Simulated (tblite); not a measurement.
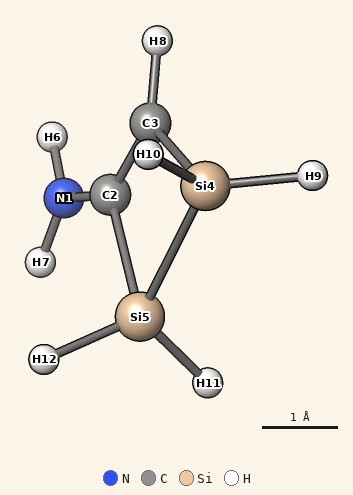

Fig. 1: The structure as given in the input (ball-and-stick view, seen at a tilt; atoms are numbered from 1 in the order of the input).

**Run report: C$_{2}$H$_{7}$NSi$_{2}$, geometry relaxation**

System: C$_{2}$H$_{7}$NSi$_{2}$.
Method: GFN2-xTB, R-SCC (tblite 0.8.0).

The geometry: force field.

**Input file (calc.py)**
```python
import json
import numpy as np
from ase import Atom, Atoms
from tblite.ase import TBLite
from ase.units import kcal, mol as mol_
from ase.units import Debye
from ase.optimize import FIRE

molecule = Atoms([
    Atom("N", (-1.910600, 0.367800, 0.623700)),
    Atom("C", (-0.692800, 0.212600, 0.370500)),
    Atom("C", (0.452800, 0.444700, 1.006400)),
    Atom("Si", (1.918900, -0.176300, -0.130600)),
    Atom("Si", (0.044000, -0.639800, -1.344500)),
    Atom("H", (-2.297500, 0.855600, 1.470000)),
    Atom("H", (-2.683400, 0.163900, -0.023100)),
    Atom("H", (0.672000, 0.913000, 1.995900)),
    Atom("H", (2.738400, 0.929700, -0.551100)),
    Atom("H", (2.587800, -1.334100, 0.488800)),
    Atom("H", (-0.315700, 0.235000, -2.468200)),
    Atom("H", (-0.436800, -2.027300, -1.403700)),
])
start = molecule.get_positions()

molecule.calc = TBLite(method="GFN2-xTB", verbosity=0)
opt = FIRE(molecule, trajectory="opt.traj", logfile="-")
done = opt.run(fmax=0.02, steps=300)
print("converged:", done, "after", opt.nsteps, "steps")
print(f"Potential energy: {molecule.get_potential_energy() / (kcal / mol_):.6f} kcal/mol")
print(f"Dipole: {np.linalg.norm(molecule.get_dipole_moment()) / Debye:.4f} D")
for a, q in zip(molecule, molecule.get_charges()):
    print(f"{a.symbol}{a.index + 1} {q:+.4f}")
print("Final positions (angstrom):")
for a in molecule:
    print(f"{a.symbol:<2} {a.x:12.6f} {a.y:12.6f} {a.z:12.6f}")
print(f"largest displacement {np.linalg.norm(molecule.positions - start, axis=1).max():.4f} angstrom")
json.dump(dict(energy=molecule.get_potential_energy(), forces=molecule.get_forces().tolist(), dipole=molecule.get_dipole_moment().tolist(), charges=molecule.get_charges().tolist(),
               symbols=molecule.get_chemical_symbols(), start=start.tolist(), final=molecule.positions.tolist(), success=bool(done)), open("results.json", "w"))
```

Hardware: 1 thread of Arm Neoverse V2, 24 GiB of memory available, shared host.

Command:
```bash
python calc.py
```

**Log**
```
Step     Time          Energy          fmax
FIRE:    0 19:38:25     -384.214720        7.489283
FIRE:    1 19:38:25     -384.729813        1.823982
FIRE:    2 19:38:25     -384.758257        1.311793
FIRE:    3 19:38:25     -384.794254        0.876564
FIRE:    4 19:38:25     -384.818880        0.825103
FIRE:    5 19:38:25     -384.832953        1.191433
FIRE:    6 19:38:25     -384.846844        1.145445
FIRE:    7 19:38:25     -384.862910        0.879971
FIRE:    8 19:38:25     -384.876562        0.760114
FIRE:    9 19:38:25     -384.887821        1.025394
FIRE:   10 19:38:25     -384.903481        1.234302
FIRE:   11 19:38:25     -384.926849        0.734943
FIRE:   12 19:38:25     -384.941342        0.682473
FIRE:   13 19:38:25     -384.951576        1.181079
FIRE:   14 19:38:25     -384.979642        0.693139
FIRE:   15 19:38:25     -384.990320        0.794187
FIRE:   16 19:38:25     -384.994451        0.592205
FIRE:   17 19:38:25     -384.999090        0.263686
FIRE:   18 19:38:25     -385.000805        0.323648
FIRE:   19 19:38:25     -385.000978        0.303915
FIRE:   20 19:38:25     -385.001300        0.266482
FIRE:   21 19:38:25     -385.001728        0.214382
FIRE:   22 19:38:25     -385.002214        0.185142
FIRE:   23 19:38:25     -385.002718        0.173961
FIRE:   24 19:38:25     -385.003223        0.161274
FIRE:   25 19:38:25     -385.003734        0.151472
FIRE:   26 19:38:25     -385.004335        0.146294
FIRE:   27 19:38:25     -385.005078        0.150488
FIRE:   28 19:38:25     -385.006000        0.146123
FIRE:   29 19:38:25     -385.007098        0.122952
FIRE:   30 19:38:25     -385.008311        0.114674
FIRE:   31 19:38:25     -385.009590        0.107077
FIRE:   32 19:38:25     -385.010993        0.114337
FIRE:   33 19:38:25     -385.012617        0.099537
FIRE:   34 19:38:25     -385.014379        0.085229
FIRE:   35 19:38:25     -385.016150        0.102770
FIRE:   36 19:38:25     -385.018091        0.094704
FIRE:   37 19:38:25     -385.020164        0.089529
FIRE:   38 19:38:25     -385.022264        0.100858
FIRE:   39 19:38:25     -385.024487        0.063686
FIRE:   40 19:38:25     -385.026471        0.086714
FIRE:   41 19:38:25     -385.028206        0.080778
FIRE:   42 19:38:25     -385.029596        0.066468
FIRE:   43 19:38:25     -385.030647        0.066118
FIRE:   44 19:38:25     -385.031431        0.143253
FIRE:   45 19:38:25     -385.031430        0.268537
FIRE:   46 19:38:25     -385.032104        0.063641
FIRE:   47 19:38:25     -385.032050        0.186683
FIRE:   48 19:38:25     -385.032178        0.150889
FIRE:   49 19:38:25     -385.032355        0.086985
FIRE:   50 19:38:25     -385.032485        0.056988
FIRE:   51 19:38:25     -385.032536        0.070513
FIRE:   52 19:38:25     -385.032577        0.114694
FIRE:   53 19:38:25     -385.032682        0.124324
FIRE:   54 19:38:25     -385.032865        0.100119
FIRE:   55 19:38:25     -385.033097        0.051405
FIRE:   56 19:38:25     -385.033291        0.049162
FIRE:   57 19:38:25     -385.033451        0.091780
FIRE:   58 19:38:25     -385.033700        0.089846
FIRE:   59 19:38:25     -385.034035        0.041013
FIRE:   60 19:38:25     -385.034287        0.072840
FIRE:   61 19:38:25     -385.034572        0.082661
FIRE:   62 19:38:25     -385.034911        0.027962
FIRE:   63 19:38:25     -385.035133        0.073055
FIRE:   64 19:38:25     -385.035398        0.021549
FIRE:   65 19:38:25     -385.035540        0.050225
FIRE:   66 19:38:25     -385.035605        0.070195
FIRE:   67 19:38:25     -385.035642        0.035923
FIRE:   68 19:38:25     -385.035661        0.018260
converged: True after 68 steps
Potential energy: -8879.133358 kcal/mol
Dipole: 1.4016 D
N1 -0.2675
C2 -0.0561
C3 -0.2017
Si4 +0.3525
Si5 +0.3438
H6 +0.1494
H7 +0.1465
H8 -0.0115
H9 -0.1143
H10 -0.1151
H11 -0.1162
H12 -0.1098
Final positions (angstrom):
N     -1.941787     0.288412     0.698847
C     -0.646217     0.134337     0.287345
C      0.465643     0.441990     0.997891
Si     1.899883    -0.143892    -0.058463
Si     0.011988    -0.652091    -1.324181
H     -2.117455     0.890224     1.490115
H     -2.659084     0.284383    -0.005662
H      0.445872     0.911383     1.973107
H      2.847070     0.896434    -0.489902
H      2.712956    -1.230430     0.509417
H     -0.414785     0.125225    -2.500259
H     -0.526986    -2.001174    -1.544153
largest displacement 0.2273 angstrom
```

**Trajectory as extended XYZ (Å, eV, eV/Å), 9 of the 69 frames kept, from step=0 to step=68**
```
12
Properties=species:S:1:pos:R:3:forces:R:3 step=0 energy=-384.21472
N    -1.9106    0.3678    0.6237   -7.0724   1.3715   2.0467
C    -0.6928    0.2126    0.3705    5.3178  -1.8075  -3.3943
C     0.4528    0.4447    1.0064    2.6768   0.2933   0.7768
Si    1.9189   -0.1763   -0.1306   -1.6064   0.1198   1.3130
Si    0.0440   -0.6398   -1.3445   -0.6556   0.5417   1.1247
H    -2.2975    0.8556    1.4700    0.7383  -0.4682  -0.6913
H    -2.6834    0.1639   -0.0231    0.8701   0.0241   0.2334
H     0.6720    0.9130    1.9959   -0.8147  -0.3110  -0.6807
H     2.7384    0.9297   -0.5511    0.5887   0.1736  -0.1306
H     2.5878   -1.3341    0.4888    0.2765   0.2146  -0.1743
H    -0.3157    0.2350   -2.4682   -0.1750  -0.2888  -0.1162
H    -0.4368   -2.0273   -1.4037   -0.1441   0.1369  -0.3071
12
Properties=species:S:1:pos:R:3:forces:R:3 step=8 energy=-384.87656
N    -1.9506    0.3765    0.6453   -0.0458   0.0124  -0.0003
C    -0.6353    0.1764    0.3049   -0.2331   0.2327   0.5030
C     0.5089    0.4426    1.0009   -0.6203   0.2247   0.3775
Si    1.8838   -0.1640   -0.0746    0.5252  -0.0160  -0.3152
Si   -0.0009   -0.6176   -1.3001    0.0727  -0.1454  -0.2907
H    -2.2740    0.8593    1.4787    0.4261  -0.1494  -0.2520
H    -2.6719    0.1614   -0.0324    0.3694   0.0904   0.2184
H     0.6203    0.9059    1.9796   -0.4805  -0.0608  -0.1530
H     2.7652    0.9222   -0.5504    0.1103  -0.2444   0.1181
H     2.6066   -1.3165    0.4786    0.2112   0.1312  -0.0283
H    -0.3278    0.2114   -2.4714   -0.1699  -0.2173   0.0051
H    -0.4472   -2.0130   -1.4249   -0.1652   0.1418  -0.1828
12
Properties=species:S:1:pos:R:3:forces:R:3 step=17 energy=-384.99909
N    -1.9382    0.3688    0.6561    0.1767  -0.0865   0.0129
C    -0.6382    0.1730    0.3067   -0.0534  -0.0346  -0.0744
C     0.4838    0.4530    1.0127    0.0053   0.1017   0.2338
Si    1.8904   -0.1532   -0.0703    0.1777   0.0089   0.1946
Si    0.0063   -0.6204   -1.3004   -0.0235  -0.1046  -0.2036
H    -2.1961    0.8654    1.4904    0.0001   0.0429   0.0227
H    -2.6388    0.1701   -0.0292   -0.1743   0.0808   0.0376
H     0.4892    0.9168    1.9957   -0.0451  -0.0552  -0.1282
H     2.8247    0.8821   -0.5304    0.0770  -0.0211   0.0290
H     2.6720   -1.2807    0.4697    0.0399   0.1050  -0.0172
H    -0.3801    0.1558   -2.4851   -0.0911  -0.0412  -0.0392
H    -0.4980   -1.9861   -1.4817   -0.0894   0.0041  -0.0680
12
Properties=species:S:1:pos:R:3:forces:R:3 step=26 energy=-385.00434
N    -1.9365    0.3666    0.6564    0.0977  -0.0685   0.0205
C    -0.6362    0.1722    0.3052   -0.0925  -0.0372  -0.0800
C     0.4829    0.4539    1.0151    0.0523   0.0221   0.0692
Si    1.8936   -0.1523   -0.0649    0.0438   0.0429   0.1167
Si    0.0066   -0.6228   -1.3049    0.0530  -0.0455  -0.0762
H    -2.1955    0.8662    1.4904    0.0350   0.0152  -0.0206
H    -2.6427    0.1728   -0.0270   -0.1023   0.0840   0.0624
H     0.4878    0.9163    1.9941   -0.0539  -0.0028  -0.0157
H     2.8272    0.8816   -0.5296    0.0770  -0.0162   0.0326
H     2.6737   -1.2781    0.4695    0.0735   0.0546   0.0136
H    -0.3829    0.1547   -2.4865   -0.0908  -0.0337  -0.0515
H    -0.5009   -1.9863   -1.4839   -0.0928  -0.0148  -0.0709
12
Properties=species:S:1:pos:R:3:forces:R:3 step=34 energy=-385.01438
N    -1.9332    0.3579    0.6586   -0.0111  -0.0562   0.0221
C    -0.6352    0.1684    0.2987   -0.0164  -0.0187  -0.0167
C     0.4811    0.4536    1.0161   -0.0456   0.0065   0.0009
Si    1.8978   -0.1467   -0.0524    0.0216   0.0033  -0.0225
Si    0.0142   -0.6276   -1.3125    0.0292  -0.0107  -0.0075
H    -2.1890    0.8681    1.4877    0.0820   0.0222   0.0067
H    -2.6529    0.1842   -0.0174   -0.0259   0.0549   0.0142
H     0.4803    0.9169    1.9944   -0.0617  -0.0049  -0.0137
H     2.8374    0.8795   -0.5250    0.0562  -0.0062   0.0398
H     2.6842   -1.2717    0.4721    0.0690   0.0331   0.0340
H    -0.3947    0.1496   -2.4927   -0.0498  -0.0552  -0.0028
H    -0.5128   -1.9875   -1.4934   -0.0476   0.0319  -0.0545
12
Properties=species:S:1:pos:R:3:forces:R:3 step=42 energy=-385.02960
N    -1.9367    0.3182    0.6777    0.0080  -0.0374   0.0365
C    -0.6416    0.1535    0.2859   -0.0153  -0.0236  -0.0068
C     0.4690    0.4514    1.0053    0.0157  -0.0046  -0.0045
Si    1.9063   -0.1413   -0.0463   -0.0206   0.0012  -0.0155
Si    0.0211   -0.6360   -1.3198   -0.0147  -0.0239  -0.0317
H    -2.1407    0.8822    1.4878    0.0000   0.0113  -0.0109
H    -2.6675    0.2260   -0.0052    0.0343   0.0559   0.0109
H     0.4422    0.9134    1.9838    0.0122   0.0054   0.0040
H     2.8696    0.8764   -0.4987   -0.0266   0.0169   0.0162
H     2.7214   -1.2433    0.4918   -0.0185   0.0144   0.0223
H    -0.4245    0.1210   -2.5004    0.0136   0.0325  -0.0198
H    -0.5417   -1.9766   -1.5279    0.0120  -0.0480  -0.0007
12
Properties=species:S:1:pos:R:3:forces:R:3 step=51 energy=-385.03254
N    -1.9391    0.2861    0.6988    0.0350   0.0041  -0.0007
C    -0.6445    0.1384    0.2823   -0.0667  -0.0216  -0.0074
C     0.4639    0.4480    0.9960    0.0410   0.0072   0.0460
Si    1.9046   -0.1410   -0.0520   -0.0026  -0.0042  -0.0165
Si    0.0148   -0.6458   -1.3284   -0.0055  -0.0116   0.0025
H    -2.1136    0.8933    1.4862   -0.0106  -0.0069   0.0031
H    -2.6616    0.2656    0.0007   -0.0098   0.0278  -0.0180
H     0.4282    0.9110    1.9746    0.0417  -0.0023  -0.0147
H     2.8736    0.8821   -0.4803   -0.0465   0.0285  -0.0147
H     2.7305   -1.2236    0.5094   -0.0401  -0.0133   0.0047
H    -0.4314    0.1168   -2.5081    0.0300   0.0226   0.0093
H    -0.5482   -1.9862   -1.5450    0.0341  -0.0302   0.0065
12
Properties=species:S:1:pos:R:3:forces:R:3 step=60 energy=-385.03429
N    -1.9398    0.2874    0.6981    0.0335  -0.0029   0.0076
C    -0.6446    0.1364    0.2843   -0.0707  -0.0092  -0.0148
C     0.4647    0.4458    0.9967    0.0366   0.0114   0.0433
Si    1.9031   -0.1416   -0.0543   -0.0003  -0.0063  -0.0118
Si    0.0138   -0.6478   -1.3276   -0.0030  -0.0083   0.0044
H    -2.1152    0.8920    1.4871   -0.0052  -0.0017   0.0059
H    -2.6615    0.2707   -0.0010   -0.0034   0.0232  -0.0192
H     0.4355    0.9116    1.9742    0.0184  -0.0068  -0.0162
H     2.8652    0.8873   -0.4832   -0.0325   0.0157  -0.0106
H     2.7235   -1.2261    0.5100   -0.0198  -0.0070  -0.0006
H    -0.4259    0.1206   -2.5061    0.0202   0.0073   0.0121
H    -0.5417   -1.9914   -1.5440    0.0262  -0.0154   0.0000
12
Properties=species:S:1:pos:R:3:forces:R:3 step=68 energy=-385.03566
N    -1.9418    0.2884    0.6988    0.0069  -0.0041   0.0041
C    -0.6462    0.1343    0.2873   -0.0153  -0.0043  -0.0032
C     0.4656    0.4420    0.9979    0.0052   0.0062   0.0117
Si    1.8999   -0.1439   -0.0585    0.0010  -0.0016   0.0046
Si    0.0120   -0.6521   -1.3242    0.0003  -0.0029  -0.0001
H    -2.1175    0.8902    1.4901    0.0025   0.0013   0.0011
H    -2.6591    0.2844   -0.0057    0.0002   0.0180  -0.0030
H     0.4459    0.9114    1.9731   -0.0143  -0.0035   0.0023
H     2.8471    0.8964   -0.4899   -0.0023  -0.0029  -0.0042
H     2.7130   -1.2304    0.5094    0.0143   0.0030  -0.0061
H    -0.4148    0.1252   -2.5003   -0.0031  -0.0063  -0.0008
H    -0.5270   -2.0012   -1.5441    0.0044  -0.0029  -0.0064
```

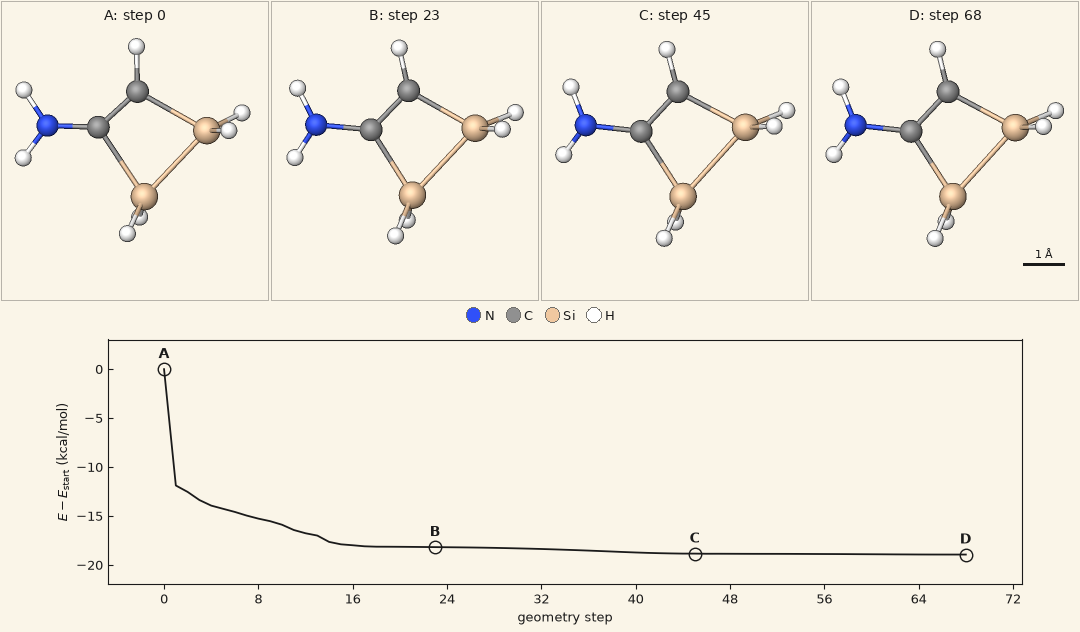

Fig. 2: Frames of the relaxation (ball-and-stick view, seen at a tilt) above the curves, on which the letters mark them (steps are counted from 0).

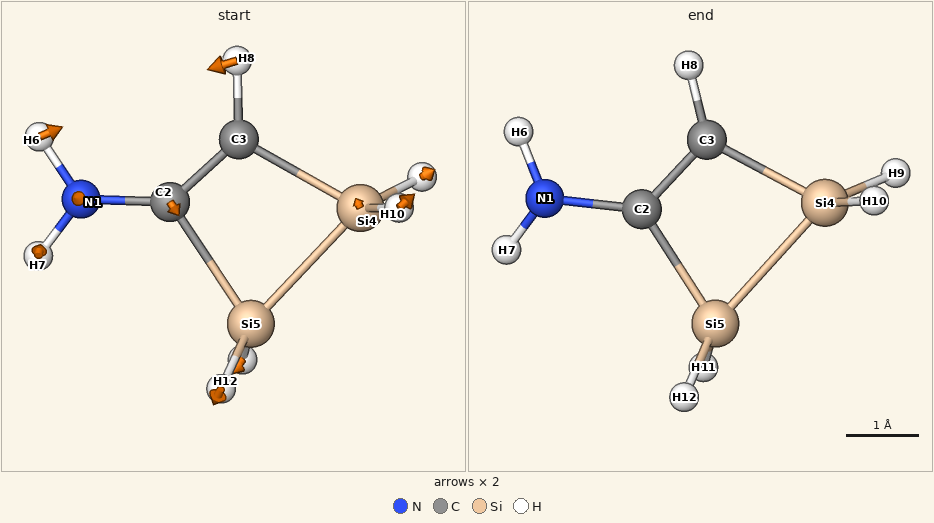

Fig. 3: Before (left) and after (right) the relaxation, at one scale (ball-and-stick view, seen at a tilt). The orange arrows give the displacements, magnified 2 times. The largest move after the best rigid fit is that of H8, 0.23 Å. By element the largest moves are H 0.23 Å, C 0.12 Å, N 0.11 Å, Si 0.08 Å. Among the contacts that change: C2–Si5 2.052 → 1.910 Å, N1–C2 1.253 → 1.368 Å, C3–Si4 1.956 → 1.875 Å, Si4–Si5 2.281 → 2.329 Å. Among the angles that change: H11–Si5–H12 116.8° → 105.0°, H9–Si4–H10 117.9° → 106.2°, Si4–C3–H8 120.1° → 131.1°. The energy falls by 18.9 kcal/mol in 68 geometry steps. Largest force component: 7.1 eV/Å at the start, 0.018 eV/Å at the end. (Atoms are counted from 1 in the order of the input.)

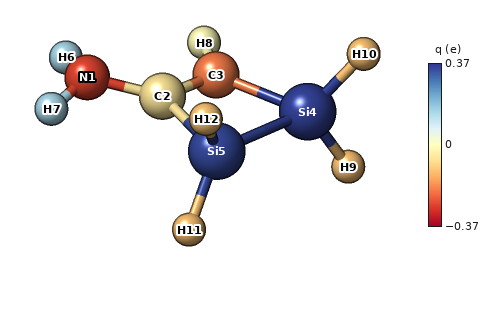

Fig. 4: Mulliken charges, as the colour of each atom (ball-and-stick view, seen at a tilt; atoms are numbered from 1 in the order of the input). By element: N −0.27, C −0.20 to −0.06, Si +0.34 to +0.35 and H −0.12 to +0.15 e.

**Summary**

```json
{"quantity": "outcome", "value": "converged"}
{"quantity": "total energy", "value": "−14.149800 hartree"}
{"quantity": "largest force", "value": "0.018 eV/Å"}
{"quantity": "dipole moment", "value": "1.40 D"}
{"quantity": "wall time", "value": "0.86 s"}
{"quantity": "peak memory", "value": "0.11 GiB"}
```

Settings chosen away from the usual ones: optimiser.
